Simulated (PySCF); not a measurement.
# One shape, several levels: triplet C2H3FO

Wanted: a comparison of 6 runs (U-revPBE/aug-cc-pVDZ, U-wB97X/aug-cc-pVDZ, UBHLYP/aug-cc-pVDZ, UBLYP/aug-cc-pVDZ, UPBE/aug-cc-pVDZ, UTPSS/aug-cc-pVDZ) of triplet C2H3FO. The job is set up through a Python script.

Program for the calculation: PySCF 2.14.0.

## (1) Starting point

The species is C2H3FO (7 atoms), meant as a triplet with charge 0. SMILES of the parent species: `CC(=O)F`. The shape is that of a GFN2-xTB optimisation. That shape belongs to the parent species and isn't relaxed for this state.

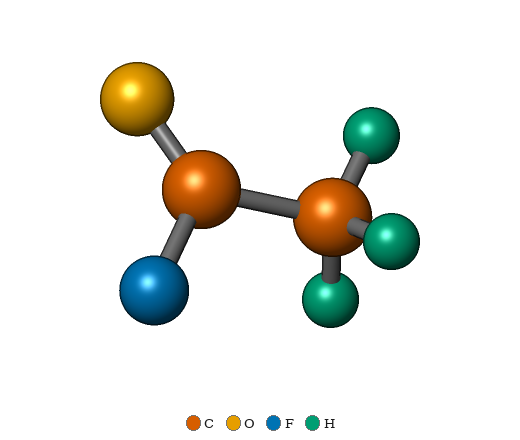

Viewed from a chosen angle; carbon orange, oxygen amber, fluorine blue, hydrogen teal.

## (2) The energy at U-revPBE/aug-cc-pVDZ (run 1)

Input file input.xyz:

```xyz
7
C2H3FO
C      0.487480     0.014070     0.446580
C     -0.696460    -0.034420    -0.448050
O     -1.843570    -0.137060    -0.201820
F     -0.304710     0.066810    -1.755740
H      0.179210    -0.110540     1.479800
H      1.186800    -0.769790     0.161010
H      0.991240     0.970930     0.318210
```

Input file run.py:

```python
from pyscf import gto, dft

mol = gto.Mole()
mol.atom = 'input.xyz'
mol.verbose = 4
mol.spin = 2
mol.basis = 'aug-cc-pvdz'
mol.max_memory = 1860
mol.build()

mf = dft.UKS(mol)
mf.xc = 'revpbe'
mf.conv_tol = 1e-10
mf.grids.level = 5
mf.kernel()
if not mf.converged:
    mf = mf.newton().run(mf.mo_coeff, mf.mo_occ)

energy = mf.e_tot
print(f'total energy: {energy:.8f} hartree')
```

Run with:

```sh
$ OMP_NUM_THREADS=1 python run.py
```

Output:

```text
<dir> SyntaxWarning: invalid escape sequence '\W'
  S = {(paw_set(r)[0], bool(re.search(r"spin_orbit\W+true|paw_fr", str((r.get("files") or {}).get("input") or "")) or re.search("(?i)spin.orbit\W+(value\W+)?(true|yes)|value\W+spin-orbit", json.dumps(r.get("inputs"), default=str)))) for r in records}

PySCF version 2.14.0

[... 64 lines left out ...]
[... the frontier-level lines of each cycle are left out ...]
[... 17 lines left out ...]
[... 17 lines left out ...]
[... 17 lines left out ...]
[... 1 line left out ...]
cycle= 11 E= -252.854614889777  delta_E= -2.01e-10  |g|= 1.17e-05  |ddm|= 5.27e-05


cycle= 12 E= -252.854614889836  delta_E= -5.88e-11  |g|= 4.68e-06  |ddm|= 2.07e-05


Extra cycle  E= -252.854614889804  delta_E= 3.16e-11  |g|= 9.89e-06  |ddm|= 1.26e-05
converged SCF energy = -252.854614889804  <S^2> = 2.0040085  2S+1 = 3.0026712
total energy: -252.85461489 hartree
```

Run time: 48 s. Hardware: 1 thread of Arm Neoverse V1, shared host; peak memory 0.67 GiB.

## (3) A single-point energy at U-wB97X/aug-cc-pVDZ (run 2)

Input file job.py:

```python
from pyscf import gto, dft

mol = gto.M(
    atom='''
C      0.921204     0.026588     0.843914
C     -1.316119    -0.065044    -0.846692
O     -3.483842    -0.259006    -0.381385
F     -0.575818     0.126253    -3.317868
H      0.338658    -0.208890     2.796417
H      2.242727    -1.454692     0.304265
H      1.873172     1.834792     0.601330
''',
    charge=0,
    max_memory=1860,
    unit='bohr',
    basis='aug-cc-pvdz',
    spin=2,
    verbose=3,
)

calc0 = dft.UKS(mol)
calc0.xc = 'wb97x'
calc0.conv_tol = 1e-10
calc0.grids.level = 5
calc0.kernel()
if not calc0.converged:
    calc0 = calc0.newton().run(calc0.mo_coeff, calc0.mo_occ)

e_final = calc0.e_tot
print('E(%s) = %.9f' % ('WB97X', e_final))
```

Run with:

```sh
$ OMP_NUM_THREADS=1 python job.py
```

Output:

```text
<dir> SyntaxWarning: invalid escape sequence '\W'
  S = {(paw_set(r)[0], bool(re.search(r"spin_orbit\W+true|paw_fr", str((r.get("files") or {}).get("input") or "")) or re.search("(?i)spin.orbit\W+(value\W+)?(true|yes)|value\W+spin-orbit", json.dumps(r.get("inputs"), default=str)))) for r in records}

WARN: HOMO -0.0140499488164814 >= LUMO -0.402931503850295

converged SCF energy = -252.863954243674  <S^2> = 2.0070809  2S+1 = 3.0047169
E(WB97X) = -252.863954244
```

It took 1.8 min on 1 thread of Arm Neoverse V1, shared host; peak memory 0.67 GiB.

## (4) A single-point energy at UBHLYP/aug-cc-pVDZ (run 3)

Input file job.py:

```python
from pyscf import gto, dft

molecule = gto.M(
    atom='''
C      0.921204     0.026588     0.843914
C     -1.316119    -0.065044    -0.846692
O     -3.483842    -0.259006    -0.381385
F     -0.575818     0.126253    -3.317868
H      0.338658    -0.208890     2.796417
H      2.242727    -1.454692     0.304265
H      1.873172     1.834792     0.601330
''',
    unit='bohr',
    spin=2,
    verbose=3,
    charge=0,
    basis='aug-cc-pvdz',
    max_memory=1860,
)

ks = dft.UKS(molecule)
ks.xc = 'bhandhlyp'
ks.conv_tol = 1e-10
ks.grids.level = 5
ks.kernel()
if not ks.converged:
    ks = ks.newton().run(ks.mo_coeff, ks.mo_occ)

energy = ks.e_tot
print('E = %.10f Eh' % energy)
```

Run with:

```sh
$ OMP_NUM_THREADS=1 python job.py
```

Output:

```text
<dir> SyntaxWarning: invalid escape sequence '\W'
  S = {(paw_set(r)[0], bool(re.search(r"spin_orbit\W+true|paw_fr", str((r.get("files") or {}).get("input") or "")) or re.search("(?i)spin.orbit\W+(value\W+)?(true|yes)|value\W+spin-orbit", json.dumps(r.get("inputs"), default=str)))) for r in records}

WARN: HOMO -0.0321681528573405 >= LUMO -0.40856877884095

WARN: HOMO -0.177098178399659 >= LUMO -0.194820224149158

converged SCF energy = -252.81136502419  <S^2> = 2.0105392  2S+1 = 3.0070179
E = -252.8113650242 Eh
```

It took 77 s on 1 thread of Arm Neoverse V1, shared host; peak memory 0.67 GiB.

Runs 4 to 5 aren't shown in full; the table further down has their settings and results.

## (5) A single-point energy at UTPSS/aug-cc-pVDZ (run 6)

input.xyz, as its differences from that of step 2:

```diff
@@ -1,3 +1,3 @@
 7
-C2H3FO
+
 C      0.487480     0.014070     0.446580
```

Input file run.py:

```python
from pyscf import gto, dft

mol = gto.Mole()
mol.atom = 'input.xyz'
mol.basis = 'aug-cc-pvdz'
mol.max_memory = 1860
mol.spin = 2
mol.verbose = 3
mol.build()

mf = dft.UKS(mol)
mf.xc = 'tpss'
mf.grids.level = 5
mf.conv_tol = 1e-10
mf.kernel()
if not mf.converged:
    mf = mf.newton().run(mf.mo_coeff, mf.mo_occ)

etot = mf.e_tot
print('E = %.10f Eh' % etot)
```

Run with:

```sh
$ OMP_NUM_THREADS=1 python run.py
```

Output:

```text
<dir> SyntaxWarning: invalid escape sequence '\W'
  S = {(paw_set(r)[0], bool(re.search(r"spin_orbit\W+true|paw_fr", str((r.get("files") or {}).get("input") or "")) or re.search("(?i)spin.orbit\W+(value\W+)?(true|yes)|value\W+spin-orbit", json.dumps(r.get("inputs"), default=str)))) for r in records}

WARN: HOMO -0.0863340690387506 >= LUMO -0.37760423844636

WARN: HOMO -0.0471298443473485 >= LUMO -0.182983989673943

WARN: HOMO -0.0738595605118482 >= LUMO -0.271049585300714

WARN: HOMO -0.0808166961165 >= LUMO -0.266717520077123

WARN: HOMO -0.0833381753159141 >= LUMO -0.268270932664107

WARN: HOMO -0.0811611351468695 >= LUMO -0.264875270548515

WARN: HOMO -0.0807101658684841 >= LUMO -0.264432705479968

WARN: HOMO -0.0813072266940269 >= LUMO -0.264823158919223

WARN: HOMO -0.0812028854784623 >= LUMO -0.264722517988458

WARN: HOMO -0.0812127650576286 >= LUMO -0.264734097177068

WARN: HOMO -0.0812094902084697 >= LUMO -0.264729673514244

WARN: HOMO -0.0812113851028951 >= LUMO -0.264733427565584

WARN: HOMO -0.0812112555154823 >= LUMO -0.264732795470077

WARN: HOMO -0.0812113221137647 >= LUMO -0.264733196405859

converged SCF energy = -252.963037446468  <S^2> = 2.0052428  2S+1 = 3.0034931
E = -252.9630374465 Eh
```

Wall time 2.2 min (1 thread of Arm Neoverse V1, shared host); peak memory 0.72 GiB.

## (6) Overview of the runs

```tsv
run	level	energy (Eh)	dipole moment (D)	HOMO energy (eV)	⟨S²⟩	wall time
1	U-revPBE/aug-cc-pVDZ	-252.854615	1.68	-2.05	2.004	48 s
2	U-wB97X/aug-cc-pVDZ	-252.863954	1.77	-5.94	2.007	1.8 min
3	UBHLYP/aug-cc-pVDZ	-252.811365	1.77	-5.03	2.011	77 s
4	UBLYP/aug-cc-pVDZ	-252.874108	1.74	-2.03	2.004	48 s
5	UPBE/aug-cc-pVDZ	-252.656062	1.73	-2.09	2.004	47 s
6	UTPSS/aug-cc-pVDZ	-252.963037	1.73	-2.21	2.005	2.2 min
```

## (7) Outcome

| quantity | value |
| --- | --- |
| run 6: total energy | -252.96304 Eh |
| run 6: dipole moment | 1.73 D |
| run 6: HOMO energy (highest over α and β) | -2.21 eV |
| run 6: ⟨S²⟩ | 2.005 |

**Reading.** The dipole moment (its size) runs from 1.68 D (U-revPBE/aug-cc-pVDZ) to 1.77 D (UBHLYP/aug-cc-pVDZ). Totals of different functionals can't be ranked against each other. All runs together took 7.7 min, the longest 2.2 min.
